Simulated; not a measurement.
CH4BF: molecular dynamics (part 1 of 3)

CH4BF, computed with RKS PBE0-D4/STO-3G.

It belongs to a series of runs on one base structure; here: dynamics from the start. Figures and captions count atoms from 1; the log counts them from 0 in places.

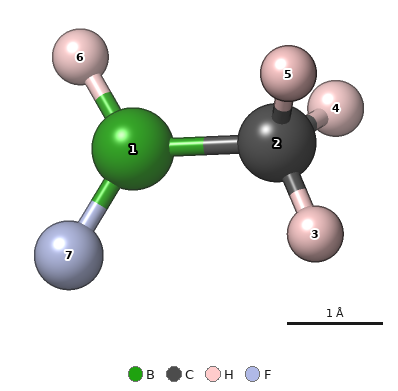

Fig. 1: The input geometry (ball-and-stick view, seen at a tilt; atoms are numbered from 1 in the order of the input).

## Input file
```yaml
crystal:
  periodic: [false, false, false]
  atoms:
    - { symbol: B, position_ang: [-0.006075, 0.006806, 0.004221] }
    - { symbol: C, position_ang: [-0.01904, -0.004912, 1.582721] }
    - { symbol: H, position_ang: [-1.009241, -0.183371, 2.016153] }
    - { symbol: H, position_ang: [0.665305, -0.777191, 1.95849] }
    - { symbol: H, position_ang: [0.357298, 0.952158, 1.96808] }
    - { symbol: H, position_ang: [1.00282, 0.183407, -0.587162] }
    - { symbol: F, position_ang: [-1.103667, -0.176897, -0.686003] }
basis:
  gaussian: { orbitals: STO-3G }
hamiltonian:
  xc: pbe0
  dispersion: d4
md:
  timestep: 0.5
  n_steps: 250
  ensemble: nvt_langevin
  temperature: 300.0
  initial_velocities: maxwell_boltzmann
  seed: 929264
  friction: 0.005
```

Launch command:
```bash
dft run input.yaml --threads 1 --pin off --max-ram 2048MiB --backend cpu --events-out ev --progress --plain --runs-dir out
```

## The program's output
```
Engine: dft, aarch64-unknown-linux-gnu
Functional definition: PBE0
  parameter a = 0.25
  parameter kappa = 0.804
  parameter beta = 0.06672455060314922
  exchange = (1 - a)*pbe_x(kappa = kappa, mu = beta*pi^2/3) + a*exact_x
  correlation = pbe_c(beta = beta)
281 factors; integrals over basis functions are off by at most 1.8e-5 eV
mean field evaluation 1: about -4431.5489 eV, gradient 1.0e1 eV
mean field evaluation 2: about -4431.6422 eV, gradient 9.5e0 eV
mean field evaluation 4: about -4431.8999 eV, gradient 5.0e-1 eV
mean field evaluation 8: about -4431.8575 eV, gradient 1.4e-3 eV
mean field -4431.85754229 eV, -162.8677606584 hartree, gradient 1.7e-5 eV, S^2 0.000000; 0 other end points of the search recorded, 0 dependent functions left out
the calculation of the forces begins
reference -4431.85755516 eV, -162.8677611314 hartree; 12, 12 occupied and 7, 7 virtual orbitals, 281 factors
md step     0: t =     0.00 fs  T =   257.1 K  F+E_penalty+E_count = -4431.91382793 eV  E_kin = 0.232668 eV  (19 SCF iters)
these checks for a lower state are left out or cut short: starts, cluster_reference, orbital_swaps, neighbouring_geometries, increment
281 factors; integrals over basis functions are off by at most 1.8e-5 eV
mean field evaluation 16: about -4431.8542 eV, gradient 7.7e-5 eV
mean field -4431.85417481 eV, -162.8676369056 hartree, gradient 2.5e-5 eV, S^2 0.000000; 0 other end points of the search recorded, 0 dependent functions left out
the calculation of the forces begins
reference -4431.85418767 eV, -162.8676373781 hartree; 12, 12 occupied and 7, 7 virtual orbitals, 281 factors
md step     1: t =     0.50 fs  T =   262.7 K  F+E_penalty+E_count = -4431.91046462 eV  E_kin = 0.237654 eV  (24 SCF iters)
[... from here on the SCF iterations and repeated set-up lines of each step are left out, up to the last step ...]
md step     2: t =     1.00 fs  T =   255.2 K  F+E_penalty+E_count = -4431.90134890 eV  E_kin = 0.230936 eV  (25 SCF iters)
md step     3: t =     1.50 fs  T =   248.3 K  F+E_penalty+E_count = -4431.88780358 eV  E_kin = 0.224702 eV  (24 SCF iters)
md step     4: t =     2.00 fs  T =   221.7 K  F+E_penalty+E_count = -4431.87230926 eV  E_kin = 0.200634 eV  (25 SCF iters)
md step     5: t =     2.50 fs  T =   207.1 K  F+E_penalty+E_count = -4431.85862812 eV  E_kin = 0.187373 eV  (26 SCF iters)
md step     6: t =     3.00 fs  T =   195.0 K  F+E_penalty+E_count = -4431.84743685 eV  E_kin = 0.176430 eV  (25 SCF iters)
md step     7: t =     3.50 fs  T =   195.8 K  F+E_penalty+E_count = -4431.83886829 eV  E_kin = 0.177207 eV  (25 SCF iters)
md step     8: t =     4.00 fs  T =   193.5 K  F+E_penalty+E_count = -4431.83096009 eV  E_kin = 0.175059 eV  (25 SCF iters)
md step     9: t =     4.50 fs  T =   185.3 K  F+E_penalty+E_count = -4431.82184481 eV  E_kin = 0.167646 eV  (25 SCF iters)
md step    10: t =     5.00 fs  T =   181.7 K  F+E_penalty+E_count = -4431.81181463 eV  E_kin = 0.164435 eV  (24 SCF iters)
md step    11: t =     5.50 fs  T =   170.0 K  F+E_penalty+E_count = -4431.80160521 eV  E_kin = 0.153778 eV  (25 SCF iters)
md step    12: t =     6.00 fs  T =   163.3 K  F+E_penalty+E_count = -4431.79225145 eV  E_kin = 0.147724 eV  (26 SCF iters)
md step    13: t =     6.50 fs  T =   152.4 K  F+E_penalty+E_count = -4431.78529577 eV  E_kin = 0.137885 eV  (25 SCF iters)
md step    14: t =     7.00 fs  T =   154.9 K  F+E_penalty+E_count = -4431.78202556 eV  E_kin = 0.140157 eV  (26 SCF iters)
md step    15: t =     7.50 fs  T =   158.9 K  F+E_penalty+E_count = -4431.78600055 eV  E_kin = 0.143765 eV  (20 SCF iters)
md step    16: t =     8.00 fs  T =   165.6 K  F+E_penalty+E_count = -4431.79625508 eV  E_kin = 0.149825 eV  (25 SCF iters)
md step    17: t =     8.50 fs  T =   178.0 K  F+E_penalty+E_count = -4431.80798239 eV  E_kin = 0.161073 eV  (26 SCF iters)
md step    18: t =     9.00 fs  T =   183.4 K  F+E_penalty+E_count = -4431.81798495 eV  E_kin = 0.165947 eV  (25 SCF iters)
md step    19: t =     9.50 fs  T =   190.9 K  F+E_penalty+E_count = -4431.82394510 eV  E_kin = 0.172761 eV  (25 SCF iters)
md step    20: t =    10.00 fs  T =   197.0 K  F+E_penalty+E_count = -4431.82442417 eV  E_kin = 0.178206 eV  (25 SCF iters)
md step    21: t =    10.50 fs  T =   190.0 K  F+E_penalty+E_count = -4431.81964340 eV  E_kin = 0.171955 eV  (25 SCF iters)
md step    22: t =    11.00 fs  T =   181.6 K  F+E_penalty+E_count = -4431.81087662 eV  E_kin = 0.164336 eV  (25 SCF iters)
md step    23: t =    11.50 fs  T =   164.0 K  F+E_penalty+E_count = -4431.79983752 eV  E_kin = 0.148366 eV  (25 SCF iters)
md step    24: t =    12.00 fs  T =   150.7 K  F+E_penalty+E_count = -4431.79033566 eV  E_kin = 0.136311 eV  (26 SCF iters)
md step    25: t =    12.50 fs  T =   147.1 K  F+E_penalty+E_count = -4431.78421842 eV  E_kin = 0.133132 eV  (25 SCF iters)
md step    26: t =    13.00 fs  T =   149.5 K  F+E_penalty+E_count = -4431.78146910 eV  E_kin = 0.135278 eV  (25 SCF iters)
md step    27: t =    13.50 fs  T =   154.1 K  F+E_penalty+E_count = -4431.78197600 eV  E_kin = 0.139413 eV  (25 SCF iters)
md step    28: t =    14.00 fs  T =   146.1 K  F+E_penalty+E_count = -4431.78379611 eV  E_kin = 0.132152 eV  (26 SCF iters)
md step    29: t =    14.50 fs  T =   137.6 K  F+E_penalty+E_count = -4431.78438510 eV  E_kin = 0.124481 eV  (25 SCF iters)
md step    30: t =    15.00 fs  T =   135.5 K  F+E_penalty+E_count = -4431.78279295 eV  E_kin = 0.122630 eV  (26 SCF iters)
md step    31: t =    15.50 fs  T =   131.5 K  F+E_penalty+E_count = -4431.77956475 eV  E_kin = 0.118942 eV  (21 SCF iters)
md step    32: t =    16.00 fs  T =   131.6 K  F+E_penalty+E_count = -4431.77691092 eV  E_kin = 0.119078 eV  (25 SCF iters)
md step    33: t =    16.50 fs  T =   130.6 K  F+E_penalty+E_count = -4431.77700780 eV  E_kin = 0.118147 eV  (25 SCF iters)
md step    34: t =    17.00 fs  T =   140.5 K  F+E_penalty+E_count = -4431.78181465 eV  E_kin = 0.127150 eV  (25 SCF iters)
md step    35: t =    17.50 fs  T =   146.5 K  F+E_penalty+E_count = -4431.79059635 eV  E_kin = 0.132565 eV  (26 SCF iters)
md step    36: t =    18.00 fs  T =   159.6 K  F+E_penalty+E_count = -4431.80128544 eV  E_kin = 0.144454 eV  (25 SCF iters)
md step    37: t =    18.50 fs  T =   170.7 K  F+E_penalty+E_count = -4431.81269998 eV  E_kin = 0.154470 eV  (26 SCF iters)
md step    38: t =    19.00 fs  T =   169.3 K  F+E_penalty+E_count = -4431.82300102 eV  E_kin = 0.153148 eV  (26 SCF iters)
md step    39: t =    19.50 fs  T =   188.0 K  F+E_penalty+E_count = -4431.82963311 eV  E_kin = 0.170071 eV  (24 SCF iters)
md step    40: t =    20.00 fs  T =   187.3 K  F+E_penalty+E_count = -4431.83105691 eV  E_kin = 0.169491 eV  (25 SCF iters)
md step    41: t =    20.50 fs  T =   182.0 K  F+E_penalty+E_count = -4431.82693699 eV  E_kin = 0.164658 eV  (24 SCF iters)
md step    42: t =    21.00 fs  T =   179.0 K  F+E_penalty+E_count = -4431.81832460 eV  E_kin = 0.161926 eV  (25 SCF iters)
md step    43: t =    21.50 fs  T =   176.1 K  F+E_penalty+E_count = -4431.80708542 eV  E_kin = 0.159336 eV  (24 SCF iters)
md step    44: t =    22.00 fs  T =   156.5 K  F+E_penalty+E_count = -4431.79591283 eV  E_kin = 0.141632 eV  (24 SCF iters)
md step    45: t =    22.50 fs  T =   149.7 K  F+E_penalty+E_count = -4431.78669802 eV  E_kin = 0.135480 eV  (25 SCF iters)
md step    46: t =    23.00 fs  T =   143.7 K  F+E_penalty+E_count = -4431.77911625 eV  E_kin = 0.130032 eV  (24 SCF iters)
md step    47: t =    23.50 fs  T =   127.6 K  F+E_penalty+E_count = -4431.77288017 eV  E_kin = 0.115471 eV  (24 SCF iters)
md step    48: t =    24.00 fs  T =   124.0 K  F+E_penalty+E_count = -4431.76752449 eV  E_kin = 0.112236 eV  (21 SCF iters)
md step    49: t =    24.50 fs  T =   127.5 K  F+E_penalty+E_count = -4431.76203116 eV  E_kin = 0.115337 eV  (24 SCF iters)
md step    50: t =    25.00 fs  T =   125.1 K  F+E_penalty+E_count = -4431.75640625 eV  E_kin = 0.113207 eV  (24 SCF iters)
md step    51: t =    25.50 fs  T =   115.6 K  F+E_penalty+E_count = -4431.75132420 eV  E_kin = 0.104642 eV  (19 SCF iters)
md step    52: t =    26.00 fs  T =   111.0 K  F+E_penalty+E_count = -4431.74852985 eV  E_kin = 0.100444 eV  (19 SCF iters)
md step    53: t =    26.50 fs  T =   105.4 K  F+E_penalty+E_count = -4431.74931438 eV  E_kin = 0.095379 eV  (19 SCF iters)
md step    54: t =    27.00 fs  T =   110.4 K  F+E_penalty+E_count = -4431.75624619 eV  E_kin = 0.099905 eV  (18 SCF iters)
md step    55: t =    27.50 fs  T =   122.7 K  F+E_penalty+E_count = -4431.76933251 eV  E_kin = 0.110991 eV  (19 SCF iters)
md step    56: t =    28.00 fs  T =   147.8 K  F+E_penalty+E_count = -4431.78656325 eV  E_kin = 0.133768 eV  (20 SCF iters)
md step    57: t =    28.50 fs  T =   168.2 K  F+E_penalty+E_count = -4431.80565778 eV  E_kin = 0.152152 eV  (19 SCF iters)
md step    58: t =    29.00 fs  T =   200.0 K  F+E_penalty+E_count = -4431.82349352 eV  E_kin = 0.180922 eV  (25 SCF iters)
md step    59: t =    29.50 fs  T =   202.1 K  F+E_penalty+E_count = -4431.83743041 eV  E_kin = 0.182892 eV  (24 SCF iters)
md step    60: t =    30.00 fs  T =   217.8 K  F+E_penalty+E_count = -4431.84592654 eV  E_kin = 0.197098 eV  (25 SCF iters)
md step    61: t =    30.50 fs  T =   222.1 K  F+E_penalty+E_count = -4431.84939085 eV  E_kin = 0.200981 eV  (24 SCF iters)
md step    62: t =    31.00 fs  T =   233.2 K  F+E_penalty+E_count = -4431.84969695 eV  E_kin = 0.211029 eV  (25 SCF iters)
md step    63: t =    31.50 fs  T =   234.1 K  F+E_penalty+E_count = -4431.84872052 eV  E_kin = 0.211823 eV  (25 SCF iters)
md step    64: t =    32.00 fs  T =   221.0 K  F+E_penalty+E_count = -4431.84687475 eV  E_kin = 0.200006 eV  (24 SCF iters)
md step    65: t =    32.50 fs  T =   217.4 K  F+E_penalty+E_count = -4431.84425253 eV  E_kin = 0.196722 eV  (25 SCF iters)
md step    66: t =    33.00 fs  T =   223.3 K  F+E_penalty+E_count = -4431.84104461 eV  E_kin = 0.202046 eV  (24 SCF iters)
md step    67: t =    33.50 fs  T =   215.7 K  F+E_penalty+E_count = -4431.83564749 eV  E_kin = 0.195139 eV  (21 SCF iters)
md step    68: t =    34.00 fs  T =   204.5 K  F+E_penalty+E_count = -4431.82652431 eV  E_kin = 0.185078 eV  (25 SCF iters)
md step    69: t =    34.50 fs  T =   189.1 K  F+E_penalty+E_count = -4431.81474375 eV  E_kin = 0.171140 eV  (25 SCF iters)
md step    70: t =    35.00 fs  T =   183.5 K  F+E_penalty+E_count = -4431.80156190 eV  E_kin = 0.165991 eV  (24 SCF iters)
md step    71: t =    35.50 fs  T =   160.6 K  F+E_penalty+E_count = -4431.78797623 eV  E_kin = 0.145342 eV  (25 SCF iters)
md step    72: t =    36.00 fs  T =   157.4 K  F+E_penalty+E_count = -4431.77594184 eV  E_kin = 0.142455 eV  (26 SCF iters)
md step    73: t =    36.50 fs  T =   147.8 K  F+E_penalty+E_count = -4431.76783374 eV  E_kin = 0.133775 eV  (19 SCF iters)
md step    74: t =    37.00 fs  T =   141.9 K  F+E_penalty+E_count = -4431.76507765 eV  E_kin = 0.128430 eV  (19 SCF iters)
md step    75: t =    37.50 fs  T =   147.8 K  F+E_penalty+E_count = -4431.76711846 eV  E_kin = 0.133743 eV  (20 SCF iters)
md step    76: t =    38.00 fs  T =   149.9 K  F+E_penalty+E_count = -4431.77216567 eV  E_kin = 0.135606 eV  (19 SCF iters)
md step    77: t =    38.50 fs  T =   151.1 K  F+E_penalty+E_count = -4431.77814275 eV  E_kin = 0.136744 eV  (24 SCF iters)
md step    78: t =    39.00 fs  T =   150.3 K  F+E_penalty+E_count = -4431.78411629 eV  E_kin = 0.135979 eV  (24 SCF iters)
md step    79: t =    39.50 fs  T =   159.7 K  F+E_penalty+E_count = -4431.78867742 eV  E_kin = 0.144455 eV  (24 SCF iters)
md step    80: t =    40.00 fs  T =   169.7 K  F+E_penalty+E_count = -4431.79051445 eV  E_kin = 0.153580 eV  (24 SCF iters)
md step    81: t =    40.50 fs  T =   174.8 K  F+E_penalty+E_count = -4431.79120457 eV  E_kin = 0.158183 eV  (24 SCF iters)
md step    82: t =    41.00 fs  T =   181.7 K  F+E_penalty+E_count = -4431.79387536 eV  E_kin = 0.164426 eV  (24 SCF iters)
md step    83: t =    41.50 fs  T =   181.2 K  F+E_penalty+E_count = -4431.79871187 eV  E_kin = 0.163931 eV  (25 SCF iters)
md step    84: t =    42.00 fs  T =   183.5 K  F+E_penalty+E_count = -4431.80407369 eV  E_kin = 0.166047 eV  (24 SCF iters)
md step    85: t =    42.50 fs  T =   189.6 K  F+E_penalty+E_count = -4431.80879839 eV  E_kin = 0.171519 eV  (21 SCF iters)
md step    86: t =    43.00 fs  T =   192.6 K  F+E_penalty+E_count = -4431.81088944 eV  E_kin = 0.174280 eV  (24 SCF iters)
md step    87: t =    43.50 fs  T =   185.2 K  F+E_penalty+E_count = -4431.80839109 eV  E_kin = 0.167541 eV  (25 SCF iters)
md step    88: t =    44.00 fs  T =   183.6 K  F+E_penalty+E_count = -4431.80173996 eV  E_kin = 0.166142 eV  (25 SCF iters)
md step    89: t =    44.50 fs  T =   166.5 K  F+E_penalty+E_count = -4431.79217503 eV  E_kin = 0.150630 eV  (26 SCF iters)
md step    90: t =    45.00 fs  T =   155.4 K  F+E_penalty+E_count = -4431.78160891 eV  E_kin = 0.140597 eV  (26 SCF iters)
md step    91: t =    45.50 fs  T =   144.7 K  F+E_penalty+E_count = -4431.77310779 eV  E_kin = 0.130901 eV  (25 SCF iters)
md step    92: t =    46.00 fs  T =   140.0 K  F+E_penalty+E_count = -4431.76870885 eV  E_kin = 0.126638 eV  (26 SCF iters)
md step    93: t =    46.50 fs  T =   140.8 K  F+E_penalty+E_count = -4431.76856995 eV  E_kin = 0.127409 eV  (24 SCF iters)
md step    94: t =    47.00 fs  T =   150.1 K  F+E_penalty+E_count = -4431.77262286 eV  E_kin = 0.135852 eV  (24 SCF iters)
md step    95: t =    47.50 fs  T =   154.4 K  F+E_penalty+E_count = -4431.78019767 eV  E_kin = 0.139721 eV  (25 SCF iters)
md step    96: t =    48.00 fs  T =   160.8 K  F+E_penalty+E_count = -4431.78964983 eV  E_kin = 0.145459 eV  (25 SCF iters)
md step    97: t =    48.50 fs  T =   173.7 K  F+E_penalty+E_count = -4431.79874839 eV  E_kin = 0.157180 eV  (25 SCF iters)
md step    98: t =    49.00 fs  T =   172.9 K  F+E_penalty+E_count = -4431.80528811 eV  E_kin = 0.156452 eV  (26 SCF iters)
md step    99: t =    49.50 fs  T =   171.0 K  F+E_penalty+E_count = -4431.80879523 eV  E_kin = 0.154763 eV  (26 SCF iters)
md step   100: t =    50.00 fs  T =   179.6 K  F+E_penalty+E_count = -4431.81207273 eV  E_kin = 0.162463 eV  (25 SCF iters)
md step   101: t =    50.50 fs  T =   182.5 K  F+E_penalty+E_count = -4431.81703160 eV  E_kin = 0.165156 eV  (24 SCF iters)
md step   102: t =    51.00 fs  T =   194.6 K  F+E_penalty+E_count = -4431.82392285 eV  E_kin = 0.176095 eV  (20 SCF iters)
md step   103: t =    51.50 fs  T =   194.7 K  F+E_penalty+E_count = -4431.83077631 eV  E_kin = 0.176151 eV  (24 SCF iters)
md step   104: t =    52.00 fs  T =   195.8 K  F+E_penalty+E_count = -4431.83610323 eV  E_kin = 0.177161 eV  (24 SCF iters)
md step   105: t =    52.50 fs  T =   204.8 K  F+E_penalty+E_count = -4431.83908267 eV  E_kin = 0.185293 eV  (24 SCF iters)
md step   106: t =    53.00 fs  T =   207.4 K  F+E_penalty+E_count = -4431.83801150 eV  E_kin = 0.187668 eV  (24 SCF iters)
md step   107: t =    53.50 fs  T =   204.6 K  F+E_penalty+E_count = -4431.83204059 eV  E_kin = 0.185126 eV  (24 SCF iters)
md step   108: t =    54.00 fs  T =   200.0 K  F+E_penalty+E_count = -4431.82156260 eV  E_kin = 0.180999 eV  (24 SCF iters)
md step   109: t =    54.50 fs  T =   177.5 K  F+E_penalty+E_count = -4431.80857352 eV  E_kin = 0.160632 eV  (24 SCF iters)
md step   110: t =    55.00 fs  T =   152.4 K  F+E_penalty+E_count = -4431.79518439 eV  E_kin = 0.137878 eV  (25 SCF iters)
md step   111: t =    55.50 fs  T =   133.6 K  F+E_penalty+E_count = -4431.78316896 eV  E_kin = 0.120881 eV  (25 SCF iters)
md step   112: t =    56.00 fs  T =   129.2 K  F+E_penalty+E_count = -4431.77374103 eV  E_kin = 0.116889 eV  (25 SCF iters)
md step   113: t =    56.50 fs  T =   121.6 K  F+E_penalty+E_count = -4431.76795496 eV  E_kin = 0.109986 eV  (25 SCF iters)
md step   114: t =    57.00 fs  T =   132.1 K  F+E_penalty+E_count = -4431.76625731 eV  E_kin = 0.119567 eV  (26 SCF iters)
```

Run time: the PBE0-D4/STO-3G dynamics run behind this (7 atoms in its input) took 2.9 min (wall time) on one thread of Arm Neoverse V1, with a peak memory of 0.075 GiB. The host was shared, and the program was a development build.
